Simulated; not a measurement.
# Heat capacity of As from its phonons

A single layer of As with a hexagonal cell, 1.4 Å from its lowest to its highest nuclei; a = 3.606 Å in the plane. The phonons behind the curve were computed with PBE by density-functional perturbation theory on 3 × 3 × 1 wavevectors (a plane-wave cutoff of 420 eV and 9 × 9 × 1 k-points).

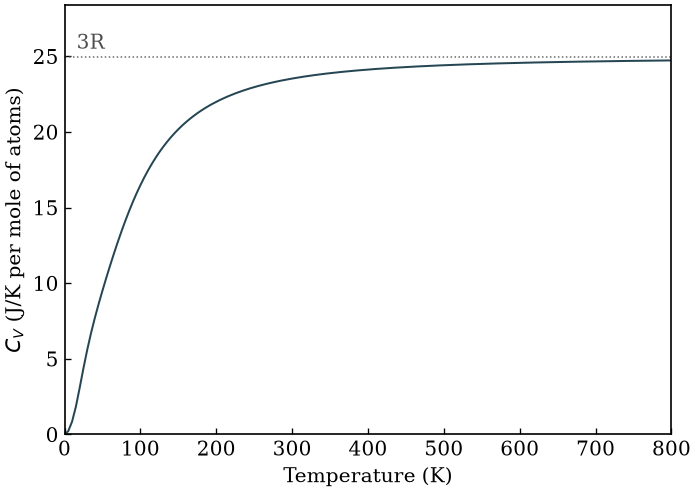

At 300 K the heat capacity is 23.5 J/K per mole of atoms, 94 % of the classical 3R = 24.9. Half of 3R is reached at 69 K and 90 % at 220 K. The highest phonon frequency is 303 cm⁻¹, which corresponds to 436 K: far below that temperature the stiffest modes are hardly excited. The calculation is harmonic and at constant volume, so a measured heat capacity at constant pressure lies somewhat higher at high temperature.

Measured cost: 4.7 min on 8 threads of Arm Neoverse V2, shared host (DFPT phonons and Raman tensors, PBE, As, 2 atoms, k-mesh 9×9×1, cutoff 420 eV, q-mesh 3×3×1).
